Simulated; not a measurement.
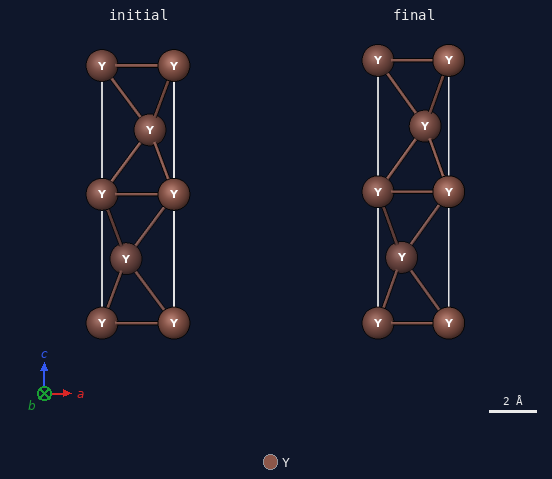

The structure of a crystal of Y (a generated structure, set up in P6_3/mmc) before (left) and after (right) a relaxation, at one scale.

The picture is a ball-and-stick view of the cell of the calculation, seen along the b axis.

Method: DFT PBEsol, scalar-relativistic, plane waves, PAW; settings changed.

The input:
```yaml
crystal:
  lattice:
    - [3.5990649428, 0.0, 0.0]
    - [-1.7995324714, 3.1168816703, 0.0]
    - [0.0, 0.0, 11.1632426912]
  atoms:
    - { symbol: "Y", position: [0.0, 0.0, 0.0] }
    - { symbol: "Y", position: [0.3333333333, 0.6666666667, 0.25] }
    - { symbol: "Y", position: [0.0, 0.0, 0.5] }
    - { symbol: "Y", position: [0.6666666667, 0.3333333333, 0.75] }
basis:
  ecutwfc: 420
kpoints:
  mp_grid: { grid: [15, 15, 4] }
hamiltonian:
  xc: pbesol
scf:
  occupations: { method: gaussian, width: 0.1 }
  mixing: { algorithm: msr1, beta: 0.05 }
output:
  forces: true
  eigenvalues: true
  stress: true
relax:
  adjacent_minimum: "off"
  f_tol: 0.01
  max_steps: 45
  cell: { stress_tol: 0.05 }
```

Command:
```bash
dft run input.yaml --threads 1 --pin off --max-ram 2560MiB --backend cpu --events-out ev --progress --plain --runs-dir out
```

Summarise the run.

Answer. Over 2 accepted moves (3 points after the start) the energy falls by 6.5 meV per atom. All forces vanish by symmetry, so only the cell relaxes. Pressure: −0.55 GPa at the start and −0.01 GPa at the end. The SCF was repeated once at an unchanged geometry on a basis and grid sized afresh for the cell, which shifted the energy by less than 0.05 meV per atom at most. No atom moves by more than 0.005 Å relative to the cell. The drawn cell changes as follows: a = b 3.599 → 3.538 Å (−1.7 %), c 11.163 → 11.385 Å (+2.0 %); the volume changes by −1.4 %. Among the contacts that change: Y1–Y1 3.599 → 3.538 Å, Y1–Y2 3.479 → 3.503 Å. The space group stays P6_3/mmc (No. 194). Cost: 48 s on 1 thread of Arm Neoverse V2, on a shared host, peak memory 0.49 GiB.
